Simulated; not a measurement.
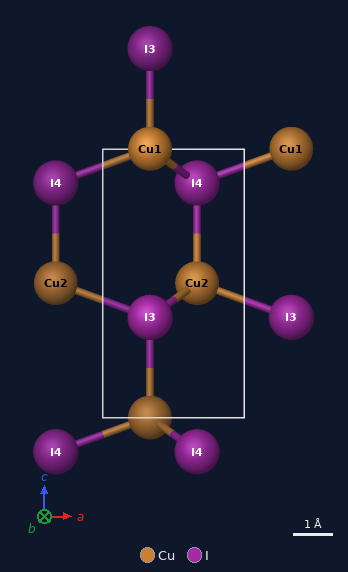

This is the input geometry for a relaxation of solid CuI (built on the wurtzite type). A ball-and-stick model of the cell of the calculation, seen along the b axis.

The calculation used an electronic-structure code, DFT, r2SCAN+rVV10, plane waves, PAW.

Input
```yaml
crystal:
  lattice:
    - [4.1876169481, 0.0, 0.0]
    - [-2.0938084741, 3.6265826584, 0.0]
    - [0.0, 0.0, 6.8969074804]
  atoms:
    - { symbol: Cu, position: [0.3333333333, 0.6666666667, 0.001270608] }
    - { symbol: Cu, position: [0.6666666667, 0.3333333333, 0.501270608] }
    - { symbol: I, position: [0.3333333333, 0.6666666667, 0.373729392] }
    - { symbol: I, position: [0.6666666667, 0.3333333333, 0.873729392] }
kpoints:
  mp_grid: { grid: [6, 6, 4] }
hamiltonian:
  xc: r2scan
  dispersion: rvv10
scf:
  occupations: { method: fermi_dirac, width: 0.03 }
relax:
  f_tol: 0.01
  cell: {}
  max_steps: 120
output:
  write_density: true
  write_potential: true
  elf: true
  volumetric_format: npy
```

Run as
```bash
dft run input.yaml --threads 2 --pin off --max-ram 2211MiB --backend cpu --events-out ev --progress --plain --runs-dir out
```

### Where does the relaxation end?

No atom moves by more than 0.005 Å relative to the cell. The drawn cell changes as follows: a = b 4.188 → 4.213 Å (+0.6 %), c 6.897 → 6.957 Å (+0.9 %); the volume changes by +2.1 %. Near-neighbour distances that change, for instance: Cu1–I4 2.573 → 2.591 Å, Cu1–I3 2.569 → 2.585 Å. The space group stays P6_3mc (No. 186). The energy falls by 7.2 meV per cell of the calculation in 2 accepted moves (3 points after the start). The largest force component goes from 0.015 to 0.004 eV/Å. The pressure goes from 1.04 to 0.01 GPa. The SCF was repeated once at an unchanged geometry on a basis and grid sized afresh for the cell, which shifted the energy by 0.7 meV per cell of the calculation at most. Cost: 98 s on 2 threads of Intel(R) Xeon(R) Processor @ 2.50GHz (Skylake/Cascade Lake) (shared host), peak memory 0.76 GiB.

History of the run:

```
step  E − E(0), meV/atom  largest force component, eV/Å  pressure, GPa  volume, Å³/atom                      note
   0                0.00                         0.0145           1.04           26.185                          
   1               -1.60                         0.0072          -0.02           26.743                          
   2               -1.61                         0.0040           0.00           26.732                          
   3               -1.79                         0.0040           0.01           26.732  same geometry, new basis
```

The structure at the end:

```
CELL_PARAMETERS angstrom
4.21291 0.00000 0.00000
-2.10646 3.64849 0.00000
0.00000 0.00000 6.95653
ATOMIC_POSITIONS crystal
Cu 0.33333 0.66667 0.00173
Cu 0.66667 0.33333 0.50173
I 0.33333 0.66667 0.37327
I 0.66667 0.33333 0.87327
```

After the run, drawn alike:

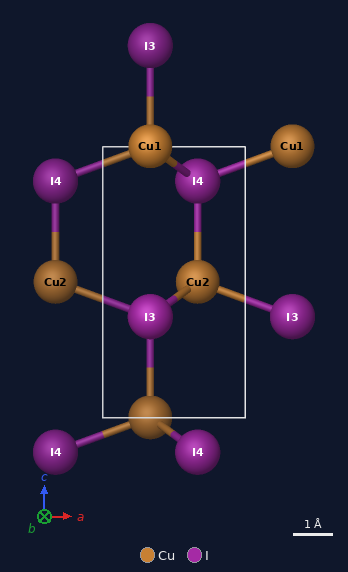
